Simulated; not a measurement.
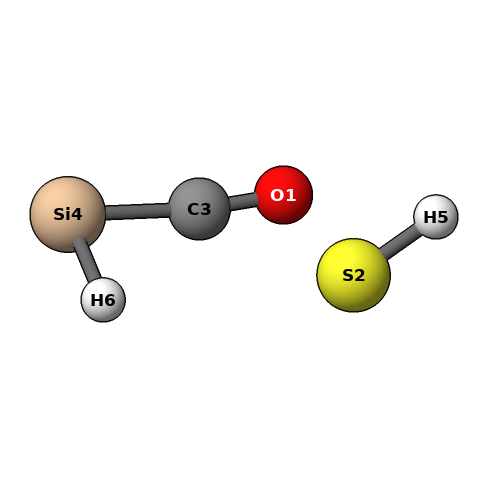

The questions are on Mulliken charges. The geometry was computed by an optimisation with PBE0-D4/def2-TZVP. No frequency run is at hand to confirm it as a minimum. Properties computed with RKS PBE0-D4/def2-TZVP.

Give the Mulliken charges atom by atom.

| atom | value (e) |
| --- | --- |
| O1 | −0.08 |
| S2 | −0.28 |
| C3 | 0.14 |
| Si4 | 0.02 |
| H5 | 0.17 |
| H6 | 0.03 |

Mulliken values depend strongly on the basis set and can even reverse the polarity of a bond.

The PBE0-D4/def2-TZVP run behind this (6 atoms in its input) took 33 s of wall time on 2 threads of Arm Neoverse V2. The host was shared, and the program was a development build.
